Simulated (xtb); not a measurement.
## Geometry relaxation of C₃ClGeN₃O₃ (part 1 of 4)

System: C₃ClGeN₃O₃ (GeCl(NCO)3).
Method: GFN2-xTB (xtb 6.7.1).

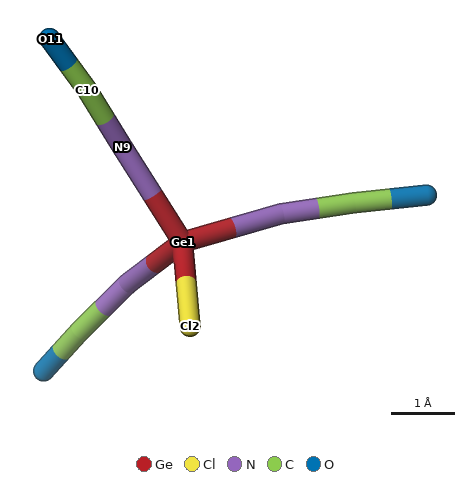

**Figure 1.** The starting structure (stick view, seen at a tilt; atoms are numbered from 1 in the order of the input). Sticks mark near contacts.

Summary

| quantity | value |
| --- | --- |
| outcome | converged |
| electrons treated | 56 |
| total energy | −34.017573 hartree |
| dispersion energy | −0.011017 hartree |
| basis functions | 56 |
| HOMO | −12.76 eV |
| LUMO | −6.95 eV |
| dipole moment | 1.63 D |
| hardware | 1 thread of Intel Xeon (Sapphire Rapids), 16 GiB of memory available, shared host |
| peak memory | 0.073 GiB |

Notes

Settings noted for this run: method = gfn2-xtb; task = optimise; opt_level = lax; x = {}; partner = base.

Input file (struc.xyz)
```
11
GeCl(NCO)3
Ge    -0.04382     0.04327     0.49865
Cl    -0.03447     0.04716     2.65308
N      1.57795     0.02436    -0.25428
C      2.83764    -0.11266    -0.38316
O      3.93183    -0.13588    -0.57376
N     -0.82568     1.43959    -0.17138
C     -1.40567     2.45468    -0.39848
O     -1.97617     3.47548    -0.55692
N     -0.81311    -1.47055    -0.19691
C     -1.44988    -2.47477    -0.34788
O     -1.92008    -3.42125    -0.57356
```

File .CHRG
```
0
```

File .UHF
```
0
```

Launch command:
```bash
xtb struc.xyz --opt lax --gfn 2 | tee xtb.out
```

What the program printed
```
* xtb version 6.7.1
   ID    Z sym.   atoms
    1   32 Ge     1
    2   17 Cl     2
    3    7 N      3, 6, 9
    4    6 C      4, 7, 10
    5    8 O      5, 8, 11

           -------------------------------------------------
          |                Calculation Setup                |
           -------------------------------------------------

          program call               : xtb struc.xyz --opt lax --gfn 2
          coordinate file            : struc.xyz
          omp threads                :                     1

           -------------------------------------------------
          |                 G F N 2 - x T B                 |
           -------------------------------------------------

      * Hamiltonian:
        H0-scaling (s, p, d)           1.850000    2.230000    2.230000
        zeta-weighting                 0.500000
      * Dispersion:
        s8                             2.700000
        a1                             0.520000
        a2                             5.000000
        s9                             5.000000
      * Repulsion:
        kExp                           1.500000    1.000000
        rExp                           1.000000
      * Coulomb:
        alpha                          2.000000
        third order                    shell-resolved
        anisotropic                    true
        a3                             3.000000
        a5                             4.000000
        cn-shift                       1.200000
        cn-exp                         4.000000
        max-rad                        5.000000

          ...................................................
          :                      SETUP                      :
          :.................................................:
          :  # basis functions                  56          :
          :  # atomic orbitals                  54          :
          :  # shells                           24          :
          :  # electrons                        56          :
          :  max. iterations                   250          :
          :  Hamiltonian                  GFN2-xTB          :
          :  restarted?                      false          :
          :  GBSA solvation                  false          :
          :  PC potential                    false          :
          :  electronic temp.          300.0000000     K    :
          :  accuracy                    1.0000000          :
          :  -> integral cutoff          0.2500000E+02      :
          :  -> integral neglect         0.1000000E-07      :
          :  -> SCF convergence          0.1000000E-05 Eh   :
          :  -> wf. convergence          0.1000000E-03 e    :
          :  Broyden damping             0.4000000          :
          :  net charge                          0          :
          :  unpaired electrons                  0          :
          ...................................................

 iter      E             dE          RMSdq      gap      omega  full diag
   1    -32.0849116 -0.320849E+02  0.111E+01    3.96       0.0  T
   2    -31.2839014  0.801010E+00  0.103E+01    5.78       1.0  T
   3    -34.3913738 -0.310747E+01  0.504E+00    5.34       1.0  T
   4    -34.3944283 -0.305451E-02  0.291E+00    4.98       1.0  T
   5    -34.4132116 -0.187832E-01  0.736E-01    5.15       1.0  T
   6    -34.4246266 -0.114150E-01  0.368E-01    5.21       1.0  T
   7    -34.4251587 -0.532125E-03  0.280E-01    5.21       1.0  T
   8    -34.4257179 -0.559163E-03  0.109E-01    5.17       1.0  T
   9    -34.4258735 -0.155659E-03  0.482E-02    5.19       1.0  T
  10    -34.4258823 -0.872101E-05  0.376E-02    5.19       1.0  T
  11    -34.4258854 -0.308901E-05  0.260E-02    5.19       1.2  T
  12    -34.4258873 -0.196470E-05  0.881E-03    5.20       3.4  T
  13    -34.4258857  0.159739E-05  0.116E-02    5.20       2.6  T
  14    -34.4258876 -0.186120E-05  0.227E-03    5.20      13.3  T
  15    -34.4258876 -0.655145E-07  0.758E-04    5.20      39.8  T
  16    -34.4258877 -0.616768E-08  0.230E-04    5.20     131.3  T

   *** convergence criteria satisfied after 16 iterations ***

         #    Occupation            Energy/Eh            Energy/eV
      -------------------------------------------------------------
         1        2.0000           -1.0781368             -29.3376
       ...           ...                  ...                  ...
        22        2.0000           -0.4776424             -12.9973
        23        2.0000           -0.4737738             -12.8920
        24        2.0000           -0.4689006             -12.7594
        25        2.0000           -0.4650216             -12.6539
        26        2.0000           -0.4592411             -12.4966
        27        2.0000           -0.4580342             -12.4637
        28        2.0000           -0.4570703             -12.4375 (HOMO)
        29                         -0.2660293              -7.2390 (LUMO)
        30                         -0.2394907              -6.5169
        31                         -0.2328738              -6.3368
        32                         -0.2188264              -5.9546
        33                         -0.2072106              -5.6385
       ...                                ...                  ...
        54                          1.6094202              43.7946
      -------------------------------------------------------------
                  HL-Gap            0.1910411 Eh            5.1985 eV
             Fermi-level           -0.3615498 Eh           -9.8383 eV

 SCC (total)                   0 d,  0 h,  0 min,  0.024 sec
 SCC setup                      ...        0 min,  0.000 sec (  0.652%)
 Dispersion                     ...        0 min,  0.000 sec (  0.358%)
 classical contributions        ...        0 min,  0.000 sec (  0.165%)
 integral evaluation            ...        0 min,  0.004 sec ( 15.045%)
 iterations                     ...        0 min,  0.015 sec ( 62.128%)
 molecular gradient             ...        0 min,  0.005 sec ( 20.992%)
 printout                       ...        0 min,  0.000 sec (  0.587%)

         :::::::::::::::::::::::::::::::::::::::::::::::::::::
         ::                     SUMMARY                     ::
         :::::::::::::::::::::::::::::::::::::::::::::::::::::
         :: total energy             -33.986666360613 Eh    ::
         :: gradient norm              0.378636532747 Eh/a0 ::
         :: HOMO-LUMO gap              5.198491705806 eV    ::
         ::.................................................::
         :: SCC energy               -34.425841453498 Eh    ::
         :: -> isotropic ES            0.054874600506 Eh    ::
         :: -> anisotropic ES          0.010211642366 Eh    ::
         :: -> anisotropic XC          0.009674668528 Eh    ::
         :: -> dispersion             -0.010917098810 Eh    ::
         :: repulsion energy           0.439175092885 Eh    ::
         :: add. restraining           0.000000000000 Eh    ::
         :: total charge               0.000000000000 e     ::
         :::::::::::::::::::::::::::::::::::::::::::::::::::::

      -----------------------------------------------------------
     |                   =====================                   |
     |                        A N C O P T                        |
     |                   =====================                   |
     |               Approximate Normal Coordinate               |
     |                Rational Function Optimizer                |
      -----------------------------------------------------------
      -----------------------------------------------------------
     |                   =====================                   |
     |                        A N C O P T                        |
     |                   =====================                   |
     |               Approximate Normal Coordinate               |
     |                Rational Function Optimizer                |
      -----------------------------------------------------------

          ...................................................
          :                      SETUP                      :
          :.................................................:
          :   optimization level               lax          :
          :   max. optcycles                   200          :
          :   ANC micro-cycles                  20          :
          :   degrees of freedom                27          :
          :.................................................:
          :   RF solver                   davidson          :
          :   write xtbopt.log                true          :
          :   linear?                        false          :
          :   energy convergence         0.2000000E-04 Eh   :
          :   grad. convergence          0.2500000E-02 Eh/α :
          :   maxmium RF displ.          1.0000000          :
          :   Hlow (freq-cutoff)         0.1000000E-01      :
          :   Hmax (freq-cutoff)         5.0000000          :
          :   S6 in model hess.         20.0000000          :
          ...................................................

generating ANC from exact Hessian ...
Using Lindh-Hessian (1995)
 Shifting diagonal of input Hessian by    9.7343286105761768E-003
 Lowest  eigenvalues of input Hessian
    0.000000    0.000000    0.000000    0.000000    0.000000    0.000000
    0.010000    0.010052    0.010263    0.010627    0.010883    0.011114
    0.013954    0.014769    0.017405    0.036626    0.044296    0.095865
 Highest eigenvalues
    1.355387    1.448462    1.503306    3.041953    3.081173    3.377818

........................................................................
.............................. CYCLE    1 ..............................
........................................................................

 iter      E             dE          RMSdq      gap      omega  full diag
   1    -34.4258877 -0.344259E+02  0.176E-04    5.20       0.0  T
   2    -34.4258877  0.845546E-10  0.135E-04    5.20     222.9  T
   3    -34.4258877 -0.237350E-09  0.101E-04    5.20     298.2  T
     SCC iter.                  ...        0 min,  0.002 sec
     gradient                   ...        0 min,  0.004 sec
 * total energy  :   -33.9866664 Eh     change       -0.1241176E-09 Eh
   gradient norm :     0.3786384 Eh/α   predicted     0.0000000E+00 (-100.00%)
   displ. norm   :     0.2244692 α      lambda       -0.5788761E-01
   maximum displ.:     0.0765353 α      in ANC's #13, #25, #24, ...

........................................................................
.............................. CYCLE    2 ..............................
........................................................................

 iter      E             dE          RMSdq      gap      omega  full diag
   1    -34.4110440 -0.344110E+02  0.144E+00    5.54       0.0  T
   2    -34.4178056 -0.676166E-02  0.132E+00    5.60       1.0  T
   3    -34.4291425 -0.113369E-01  0.522E-01    5.63       1.0  T
   4    -34.4256608  0.348179E-02  0.429E-01    5.56       1.0  T
   5    -34.4294612 -0.380042E-02  0.157E-01    5.61       1.0  T
   6    -34.4298564 -0.395180E-03  0.327E-02    5.59       1.0  T
   7    -34.4298626 -0.626398E-05  0.153E-02    5.60       2.0  T
   8    -34.4298633 -0.668202E-06  0.109E-02    5.59       2.8  T
   9    -34.4298636 -0.327633E-06  0.597E-03    5.59       5.0  T
  10    -34.4298637 -0.132836E-06  0.378E-03    5.59       8.0  T
  11    -34.4298638 -0.349689E-07  0.185E-03    5.59      16.3  T
  12    -34.4298638 -0.788035E-08  0.611E-04    5.59      49.4  T
  13    -34.4298638 -0.701554E-09  0.468E-04    5.59      64.5  T
     SCC iter.                  ...        0 min,  0.007 sec
     gradient                   ...        0 min,  0.004 sec
 * total energy  :   -34.0154937 Eh     change       -0.2882737E-01 Eh
   gradient norm :     0.0374737 Eh/α   predicted    -0.3040218E-01 (   5.46%)
   displ. norm   :     0.3734311 α      lambda       -0.3641702E-02
   maximum displ.:     0.3018172 α      in ANC's #6, #4, #9, ...

........................................................................
.............................. CYCLE    3 ..............................
........................................................................

 iter      E             dE          RMSdq      gap      omega  full diag
   1    -34.4271865 -0.344272E+02  0.862E-01    5.64       0.0  T
   2    -34.4273377 -0.151233E-03  0.487E-01    5.64       1.0  T
   3    -34.4263087  0.102907E-02  0.263E-01    5.64       1.0  T
   4    -34.4272064 -0.897720E-03  0.138E-01    5.62       1.0  T
   5    -34.4274335 -0.227150E-03  0.705E-02    5.63       1.0  T
   6    -34.4275396 -0.106123E-03  0.142E-02    5.62       2.1  T
   7    -34.4275402 -0.534591E-06  0.105E-02    5.62       2.9  T
   8    -34.4275405 -0.316799E-06  0.617E-03    5.62       4.9  T
   9    -34.4275406 -0.965732E-07  0.459E-03    5.62       6.6  T
  10    -34.4275407 -0.789829E-07  0.184E-03    5.62      16.4  T
  11    -34.4275407 -0.103181E-07  0.419E-04    5.62      72.0  T
  12    -34.4275407 -0.233108E-09  0.279E-04    5.62     108.0  T
     SCC iter.                  ...        0 min,  0.006 sec
     gradient                   ...        0 min,  0.004 sec
 * total energy  :   -34.0113165 Eh     change        0.4177230E-02 Eh
   gradient norm :     0.0608861 Eh/α   predicted    -0.2074777E-02 (-149.67%)
   displ. norm   :     0.2903515 α      lambda       -0.1090787E-01
   maximum displ.:     0.2150608 α      in ANC's #6, #9, #3, ...

........................................................................
.............................. CYCLE    4 ..............................
........................................................................

 iter      E             dE          RMSdq      gap      omega  full diag
   1    -34.4512311 -0.344512E+02  0.790E-01    5.92       0.0  T
   2    -34.4513752 -0.144082E-03  0.483E-01    5.91       1.0  T
   3    -34.4507008  0.674365E-03  0.242E-01    5.92       1.0  T
   4    -34.4513814 -0.680535E-03  0.797E-02    5.92       1.0  T
   5    -34.4514703 -0.889208E-04  0.474E-02    5.91       1.0  T
   6    -34.4515119 -0.415736E-04  0.176E-02    5.92       1.7  T
   7    -34.4515120 -0.172353E-06  0.150E-02    5.91       2.0  T
   8    -34.4515131 -0.101940E-05  0.726E-03    5.91       4.2  T
   9    -34.4515133 -0.204202E-06  0.301E-03    5.91      10.0  T
  10    -34.4515133 -0.261858E-07  0.113E-03    5.91      26.7  T
  11    -34.4515133 -0.638850E-08  0.473E-04    5.91      63.8  T
  12    -34.4515133 -0.530356E-09  0.312E-04    5.91      96.7  T
     SCC iter.                  ...        0 min,  0.006 sec
     gradient                   ...        0 min,  0.004 sec
 * total energy  :   -34.0165164 Eh     change       -0.5199902E-02 Eh
   gradient norm :     0.0299700 Eh/α   predicted    -0.5913704E-02 (  13.73%)
   displ. norm   :     0.2548229 α      lambda       -0.2089133E-02
   maximum displ.:     0.1864592 α      in ANC's #4, #5, #7, ...

........................................................................
.............................. CYCLE    5 ..............................
........................................................................
```

The xtb run behind this (11 atoms in its input) took 0.23 s on one thread of Intel Xeon Platinum 8488C (Sapphire Rapids). The machine was shared with other jobs.
